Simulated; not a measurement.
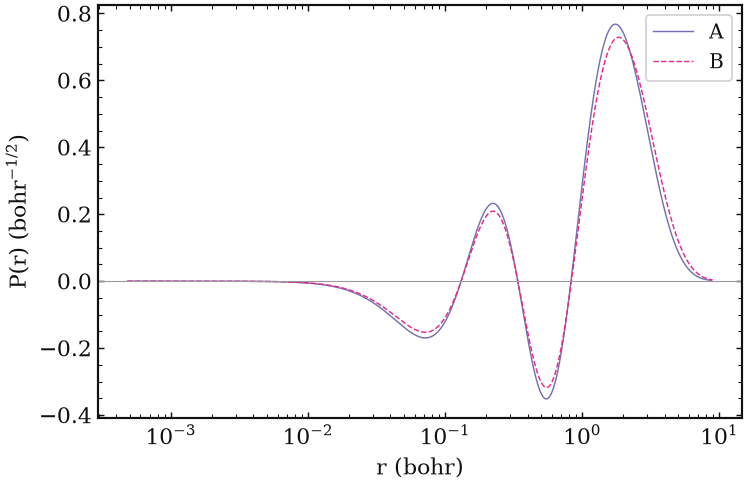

The Rf²⁺ ion was computed in two configurations: [Rn] 5f13 6d1 7s2 (high spin); [Rn] 5f14 6d1 7s1 (high spin). Level of theory: scalar-relativistic Kohn-Sham, PBE, spin-polarised, spherical densities, finite nucleus. Computed with the in-house radial solver.

The plot shows P(r) = r R(r) of the 6d up orbital in both runs (large components where relativistic).

Question: Which curve belongs to which run?

Answer: A is [Rn] 5f13 6d1 7s2 (high spin) (⟨r⟩ = 2.12 bohr, eigenvalue −20.2 eV); B is [Rn] 5f14 6d1 7s1 (high spin) (⟨r⟩ = 2.28 bohr, eigenvalue −17.7 eV). The orbital is smaller where the other electrons screen the nucleus less.

Cost: of two timed runs behind this, the shorter needed 0.39 s of wall time and the longer 0.4 s, on one thread (processor not recorded).
